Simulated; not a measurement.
A series of calculations on CH7BO

### Relaxation

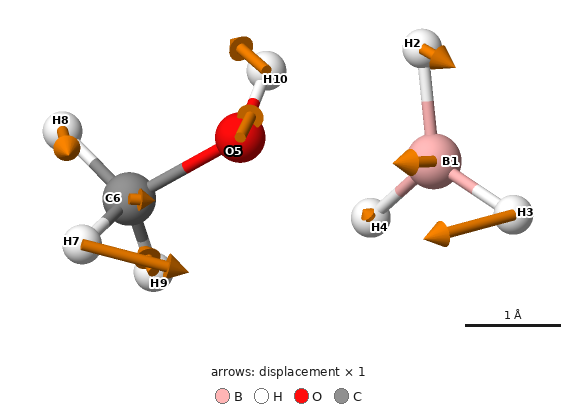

This is a relaxation of CH7BO. The starting structure is drawn; orange arrows show the displacements, at their true length. The two geometries are superimposed by the best rigid fit.

The picture is a ball-and-stick view, seen at a tilt.

The run was meant to prepare an end point of a later path (reaction) calculation, from a guessed geometry; whether the relaxed structure still is that end point isn't judged here.

These are results of RKS r2SCAN/6-31G* in the program, not measurements. Settings: no spin polarisation; force threshold 0.03 eV/Å; at most 50 steps.

### Atoms of which element are displaced furthest, and by how much?

Hydrogen: up to 1.19 Å, against 0.75 Å for oxygen.

### What did the optimiser do to the structure, and how much energy did it gain?

The largest move after the best rigid fit is that of H7, 1.19 Å. Largest moves by element: H 1.19 Å, O 0.75 Å, B 0.55 Å, C 0.28 Å. Among the contacts that change: B1–O5 2.595 → 1.672 Å, B1–H4 1.199 → 1.215 Å, O5–H10 0.987 → 0.972 Å, B1–H2 1.196 → 1.209 Å. New bonds form, among them: B1–O5 (2.60 → 1.67 Å). Among the angles between lasting bonds that change: H3–B1–H4 120.9° → 115.1°, H2–B1–H4 119.2° → 115.3°, H2–B1–H3 119.7° → 115.9°. Among other motions, groups turn about O5–C6 by about 20°. Over 9 geometry steps the energy falls by 17.9 kcal/mol. Largest force component: 0.74 eV/Å at the start, 0.026 eV/Å at the end.

### Relaxation

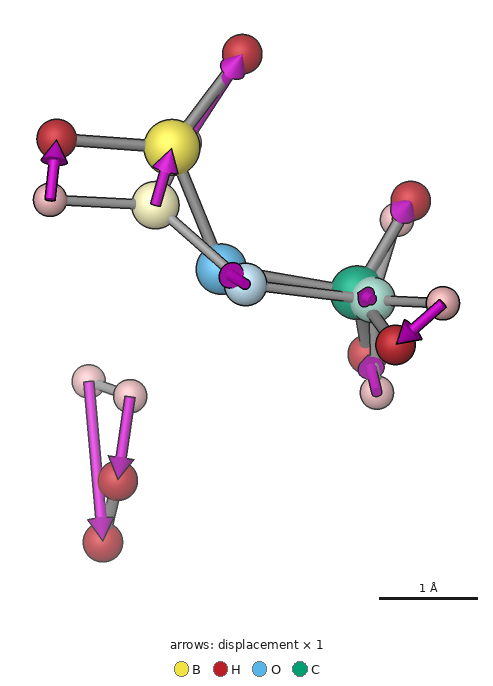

A relaxation of CH$_{7}$BO. The starting structure is drawn faded, the final one solid; purple arrows show the displacements, at their true length. The two geometries are superimposed by the best rigid fit.

Style: ball-and-stick. Shown at a tilt.

The run was meant to prepare an end point of a later path (reaction) calculation, from a guessed geometry; whether the relaxed structure still is that end point isn't judged here.

Method: RKS r2SCAN/6-31G*. Settings: no spin polarisation; force threshold 0.03 eV/Å; at most 50 steps.

Question: What did the optimiser do to the structure, and how much energy did it gain?

Answer: The largest move after the best rigid fit is that of an H atom, 1.67 Å. By element the largest moves are H 1.67 Å, B 0.63 Å, O 0.61 Å, C 0.26 Å. Among the contacts that change: H–H 0.708 → 0.743 Å, B–O 1.376 → 1.347 Å. Among other motions, groups turn about C–O by about 20°. Over 38 accepted moves (46 points after the start) the energy falls by 0.230 eV. Largest force component: 1.3 eV/Å at the start, 0.026 eV/Å at the end. The line search rejected the trial steps at points 11, 15, 17, 23, 24, 29, 30, 37 of the run, counted from 0. The forces were under the threshold at step 16 (counted from 0), but the run went on from there. Cost: 2.1 min on 1 thread of Arm Neoverse V1, with other jobs on the host, peak memory 0.12 GiB.

### Path

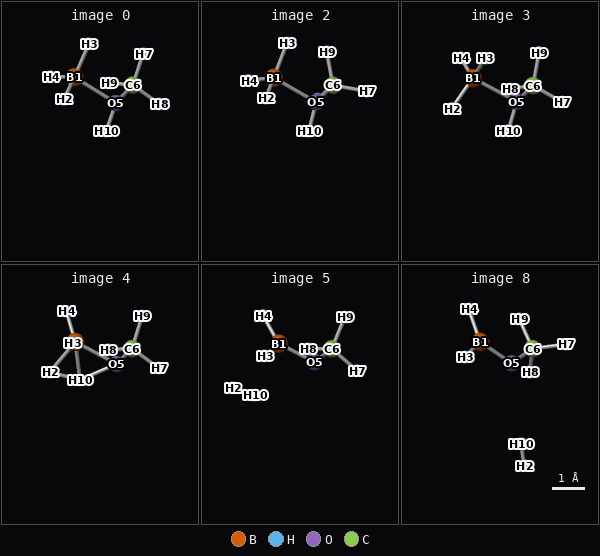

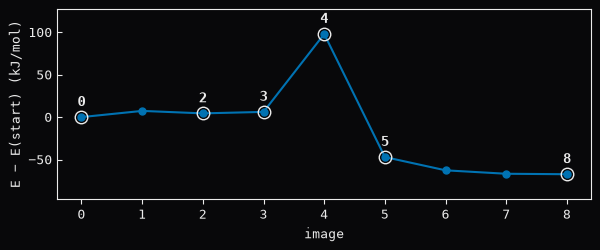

NEB run on CH₇BO. Images are numbered from 0 (start) to 8 (end). Style: ball-and-stick. Shown from a free direction.

Level of theory: RKS r2SCAN/6-31G* in the program. Set-up: 7 movable images; climbing image; force threshold 0.05 eV/Å; iteration limit 60; starting path through a guess of the saddle point.

> Describe the mechanism and the energy profile.

The path has more than one stage, and so few images may leave a stage unresolved. Breaking: B1–H2 (1.21 → 1.35 at the top → 4.32 Å), O5–H10 (0.97 → 1.28 at the top → 2.60 Å). Forming: H2–H10 (2.40 → 1.02 at the top → 0.74 Å). Forward barrier 98.0 kJ/mol, backward barrier 165.3 kJ/mol, with image 4 at the top; the reaction energy is −67.3 kJ/mol. The band converged in 35 iterations. The largest component of the band force went from 9.6 to 0.049 eV/Å. The climbing image converged on the top of the path. Its vibrational analysis gives one imaginary mode (1295i cm⁻¹), as a transition state must have.

The run took 11 min on 1 thread of Arm Neoverse V1, with other jobs on the host, peak memory 0.1 GiB.
